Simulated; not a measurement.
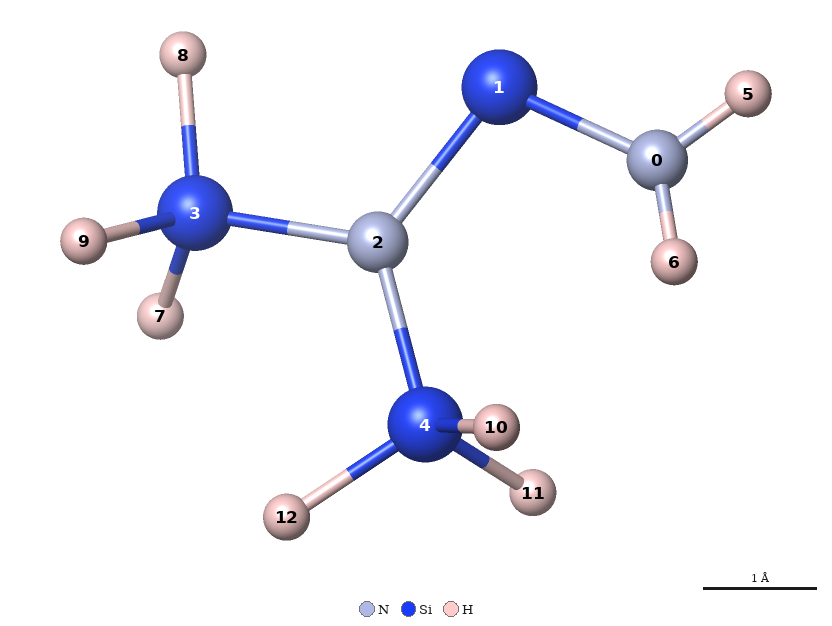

The structure as it stands in the input. Atoms are numbered from 0, in the order of the input.

Input:

```yaml
crystal:
  periodic: [false, false, false]
  atoms:
    - {symbol: N, position_ang: [-1.322586, 1.647059, -1.303816]}
    - {symbol: Si, position_ang: [-0.748149, 1.644910, 0.310217]}
    - {symbol: N, position_ang: [0.100347, 0.111391, 0.392409]}
    - {symbol: Si, position_ang: [0.952175, -0.252608, 1.870336]}
    - {symbol: Si, position_ang: [0.108899, -1.111780, -0.845473]}
    - {symbol: H, position_ang: [-1.881737, 2.426367, -1.614209]}
    - {symbol: H, position_ang: [-1.141856, 0.999818, -2.057516]}
    - {symbol: H, position_ang: [0.466691, -1.532789, 2.452017]}
    - {symbol: H, position_ang: [0.710285, 0.856194, 2.827410]}
    - {symbol: H, position_ang: [2.412127, -0.387792, 1.622589]}
    - {symbol: H, position_ang: [0.510145, -0.539521, -2.159941]}
    - {symbol: H, position_ang: [-1.232904, -1.729626, -1.009338]}
    - {symbol: H, position_ang: [1.087064, -2.166424, -0.469984]}
basis:
  gaussian: {orbitals: "6-31G*"}
hamiltonian: {xc: {name: r2SCAN}}
md: {timestep: 1 fs, n_steps: 20, ensemble: nve, temperature: 1500, initial_velocities: maxwell_boltzmann, seed: 453}
```

It was started with:

```sh
dft run in.yaml --threads 4 --pin off --events-out ev --progress --plain --max-ram 10444MiB
```

Result (its end):

```
mean field -26738.26782450 eV, -982.6132187016 hartree, gradient 1.8e-5 eV, S^2 0.000000; 1 other end points of the search recorded, 0 dependent functions left out
the calculation of the forces begins
reference -26738.26783650 eV, -982.6132191425 hartree; 32, 32 occupied and 71, 71 virtual orbitals, 1330 factors
md step    20: t =    20.00 fs  T =   898.9 K  F+E_penalty+E_count = -26738.26782450 eV  E_kin = 1.278142 eV  conserved = -26736.98968259 eV  (29 SCF iters)
Total energy: -26738.26783650 eV, -982.6132191425 hartree
Atom 0 at    -1.248598     1.737497    -1.365637 Å, force     0.263911     1.846312     3.752483 eV/Å
Atom 1 at    -0.810302     1.694945     0.414660 Å, force     0.111392    -1.245095    -2.060579 eV/Å
Atom 2 at     0.080166     0.058851     0.360348 Å, force    -1.122176     1.921372    -0.058705 eV/Å
Atom 3 at     0.974904    -0.207516     1.787954 Å, force    -1.056183    -2.502672     1.873070 eV/Å
Atom 4 at     0.127176    -1.192594    -0.825701 Å, force    -0.057904    -0.358436    -0.715694 eV/Å
Atom 5 at    -2.208245     1.928064    -1.550420 Å, force    -0.821706     0.516467    -0.498162 eV/Å
Atom 6 at    -0.954819     0.941744    -1.815800 Å, force     0.660689    -2.289503    -1.805213 eV/Å
Atom 7 at     0.676087    -1.754918     2.261246 Å, force     0.436349     1.830544    -0.388570 eV/Å
Atom 8 at     0.455519     0.709209     2.844568 Å, force     0.278746     0.015975    -0.032669 eV/Å
Atom 9 at     2.390997    -0.123224     1.584018 Å, force     1.164762     0.226936    -0.033795 eV/Å
Atom 10 at     1.227293    -0.902941    -1.788214 Å, force     0.004350    -0.157714    -0.096123 eV/Å
Atom 11 at    -1.149370    -1.267974    -1.603119 Å, force     0.064171     0.102920     0.046652 eV/Å
Atom 12 at     0.333853    -2.529145    -0.202212 Å, force     0.073599     0.092893     0.017304 eV/Å
Dipole moment:    -0.195986    -0.074272    -0.210778 e Å
```

Self-consistency was reached.

The run behind this (13 atoms in its input) needed 60 s of wall time on 4 threads of Arm Neoverse V1. The host was shared with other jobs. The program was a development build.
